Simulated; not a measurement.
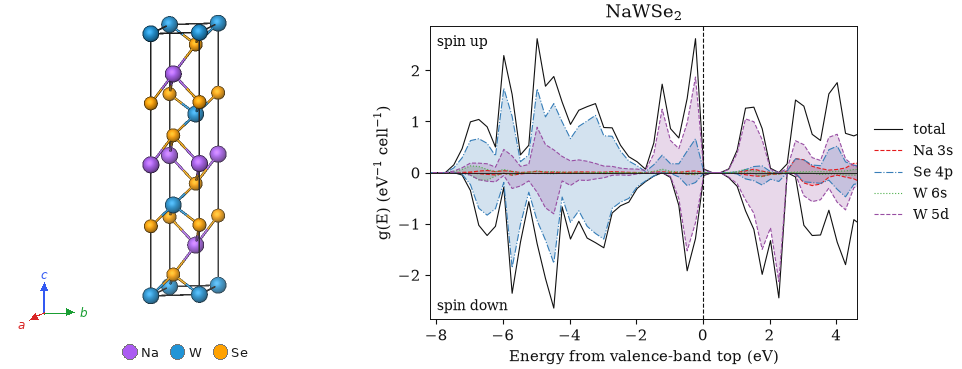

Density of states, beside the structure. Energies are counted from the top of the valence band. The partial curves are projected on Löwdin-orthogonalised atomic shells. Spin-down states are drawn negative.

The material is NaWSe$_{2}$, space group R-3m, 4 atoms in the cell; a = 3.74 Å, b = 3.74 Å, c = 7.15 Å, α = 105.17°, β = 105.17°, γ = 60.00°.

DFT with HSE06, PAW plane waves, spin-polarised, 6×6×6 k mesh, 420 eV cutoff, Fermi-Dirac smearing of 0.15 eV.

Question: Metal or insulator, going by the density of states?

Answer: There is a gap; over the k points computed it is 0.63 eV.

Question: How wide is the upper valence band?

Answer: The upper group of valence states starts about 7.5 eV under the valence-band top, with a gap beneath it; it holds about 15 electrons a cell.

This magnetic state lies 65 meV an atom above the lowest one found. The structure was built from a prototype or by substitution, so it need not be a known phase. The atoms aren't at rest in this cell (largest force 0.9 eV/Å), so the relaxed material can differ. Spin-orbit coupling is left out, which matters for W.

Timing: the run behind this (4 atoms in its input) took 6.3 min of wall time on 2 threads (processor not recorded). The program was a development build.
